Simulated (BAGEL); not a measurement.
**C2H2ClF (1-chloro-2-fluoroethene): HF/STO-3G (density fitting with qzvpp-jkfit)**

Aim: the vertical electron affinity of C2H2ClF (1-chloro-2-fluoroethene) at HF/STO-3G (density fitting with qzvpp-jkfit), from 2 runs. 

The results are computed with BAGEL 1.2.2.

## Step 1: The molecule

C2H2ClF: 6 atoms, total charge 0, spin state singlet. SMILES: `F/C=C/Cl`. Geometry: relaxed at GFN2-xTB.

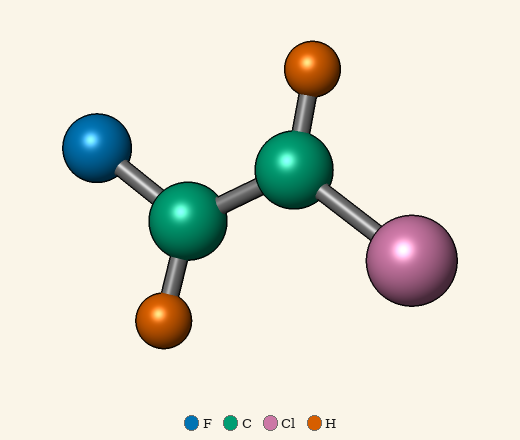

Viewed from a chosen angle; fluorine blue, carbon teal, chlorine pink, hydrogen orange.

## Step 2: A single-point energy at HF/STO-3G (density fitting with qzvpp-jkfit)

Contents of input.json:

```json
{ "bagel": [

{
  "title": "molecule",
  "basis": "sto-3g",
  "df_basis": "qzvpp-jkfit",
  "angstrom": "true",
  "geometry": [
    { "atom": "F", "xyz": [       1.746810,      -0.161080,       0.474120 ] },
    { "atom": "C", "xyz": [       0.616750,      -0.186650,      -0.242630 ] },
    { "atom": "C", "xyz": [      -0.530040,       0.188270,       0.297240 ] },
    { "atom": "Cl", "xyz": [      -1.988630,       0.166630,      -0.593510 ] },
    { "atom": "H", "xyz": [       0.768360,      -0.532950,      -1.253600 ] },
    { "atom": "H", "xyz": [      -0.613250,       0.525780,       1.318380 ] }
  ]
},

{
  "title": "hf"
},

{
  "title": "print",
  "file": "orbitals.molden",
  "orbitals": "true"
}

]}
```

The run is started by

```sh
BAGEL_NUM_THREADS=1 BAGEL input.json > input.out
```

The program printed:

```text
* using 1 threads per process

  ===============================================================
  ===============================================================

  *** Geometry ***

  { "atom" : "F", "xyz" : [      3.300992,     -0.304397,      0.895957 ] },
  { "atom" : "C", "xyz" : [      1.165489,     -0.352717,     -0.458504 ] },
  { "atom" : "C", "xyz" : [     -1.001630,      0.355779,      0.561702 ] },
  { "atom" : "Cl", "xyz" : [     -3.757966,      0.314885,     -1.121571 ] },
  { "atom" : "H", "xyz" : [      1.451990,     -1.007130,     -2.368961 ] },
  { "atom" : "H", "xyz" : [     -1.158875,      0.993580,      2.491377 ] },

  Number of auxiliary basis functions:      391

  Since a DF basis is specified, we compute 2- and 3-index integrals:
    o Being stored without compression. Storage requirement is 0.002 GB

  Number of basis functions:       26
  Number of electrons      :       40

    * METHOD: MOLECULE                             0.10

  *** RHF ***

  === Nuclear Repulsion ===
   140.9111632694

      * DIIS with orbital gradients will be used.

  === RHF iteration (sto-3g) ===
      0       -628.45795285          0.01670760           0.01
      1       -628.52483882          0.00435838           0.01
      2       -628.52965088          0.00118194           0.01
      3       -628.53018248          0.00033736           0.01
      4       -628.53021413          0.00011972           0.01
      5       -628.53021923          0.00001495           0.01
      6       -628.53021933          0.00000301           0.01
      7       -628.53021934          0.00000081           0.01
      8       -628.53021934          0.00000023           0.01
      9       -628.53021934          0.00000007           0.01
     10       -628.53021934          0.00000002           0.01
     11       -628.53021934          0.00000001           0.01
    * SCF iteration converged.

    * Permanent dipole moment:
           (   -0.447525,     0.043714,    -0.114181) a.u.

    * METHOD: HF                                   0.20

    * METHOD: PRINT                                0.00

  ===============================================================
```

It took 0.42 s on 1 thread of Arm Neoverse V1, shared host; peak memory 0.081 GiB.

## Step 3: The doublet anion at the same level

Changes to input.json since step 2:

```diff
@@ -6,3 +6,3 @@
   "df_basis": "qzvpp-jkfit",
-  "angstrom": "true",
+  "angstrom": true,
   "geometry": [
@@ -18,3 +18,5 @@
 {
-  "title": "hf"
+  "title": "uhf",
+  "charge": -1,
+  "nopen": 1
 },
@@ -24,3 +26,3 @@
   "file": "orbitals.molden",
-  "orbitals": "true"
+  "orbitals": true
 }
```

The run is started by

```sh
BAGEL_NUM_THREADS=1 BAGEL input.json > input.out
```

The program printed:

```text
* using 1 threads per process

  ===============================================================
  ===============================================================

  *** Geometry ***

  { "atom" : "F", "xyz" : [      3.300992,     -0.304397,      0.895957 ] },
  { "atom" : "C", "xyz" : [      1.165489,     -0.352717,     -0.458504 ] },
  { "atom" : "C", "xyz" : [     -1.001630,      0.355779,      0.561702 ] },
  { "atom" : "Cl", "xyz" : [     -3.757966,      0.314885,     -1.121571 ] },
  { "atom" : "H", "xyz" : [      1.451990,     -1.007130,     -2.368961 ] },
  { "atom" : "H", "xyz" : [     -1.158875,      0.993580,      2.491377 ] },

  Number of auxiliary basis functions:      391

  Since a DF basis is specified, we compute 2- and 3-index integrals:
    o Being stored without compression. Storage requirement is 0.002 GB

  Number of basis functions:       26
  Number of electrons      :       40

    * METHOD: MOLECULE                             0.10

  *** Open-shell HF ***

  === Nuclear Repulsion ===
   140.9111632694

      * DIIS with orbital gradients will be used.

  === UHF iteration (sto-3g) ===
      0       -628.26239880          0.01964493           0.02
      1       -628.29151618          0.00429424           0.02
      2       -628.29361703          0.00141757           0.02
      3       -628.29405801          0.00035838           0.02
      4       -628.29413481          0.00018971           0.02
      5       -628.29416192          0.00006222           0.02
      6       -628.29416452          0.00001353           0.02
      7       -628.29416469          0.00000229           0.02
      8       -628.29416475          0.00000100           0.02
      9       -628.29416478          0.00000057           0.02
     10       -628.29416479          0.00000033           0.02
     11       -628.29416479          0.00000020           0.02
     12       -628.29416479          0.00000009           0.02
     13       -628.29416479          0.00000002           0.02
     14       -628.29416479          0.00000001           0.02
    * SCF iteration converged.

    * S^2 (UHF) is 0.7571

    * Permanent dipole moment:
           (    0.147392,    -0.012620,     0.043922) a.u.

    * METHOD: UHF                                  0.38

    * METHOD: PRINT                                0.00

  ===============================================================
```

Wall time 0.6 s (1 thread of Arm Neoverse V1, shared host); peak memory 0.081 GiB.

## Step 4: Outcome

At HF/STO-3G (density fitting with qzvpp-jkfit):

| quantity | value |
| --- | --- |
| singlet C2H2ClF: total energy | -628.53022 Eh |
| singlet C2H2ClF: dipole moment | 1.18 D |
| singlet C2H2ClF: HOMO energy | -8.43 eV |
| singlet C2H2ClF: LUMO energy | 7.61 eV |
| singlet C2H2ClF: HOMO–LUMO gap | 16.05 eV |
| doublet anion: total energy | -628.29416 Eh |
| doublet anion: ⟨S²⟩ | 0.757 |
| vertical electron affinity (to the doublet anion) | -6.423 eV |

The anion lies 6.42 eV (148 kcal/mol) above the neutral: the electron isn't bound at this level, and such a value depends on the basis. Without diffuse functions anions come out too high. Hartree–Fock misses the correlation that binds many anions. In a minimal basis such a difference can be off by several eV, whatever the method.
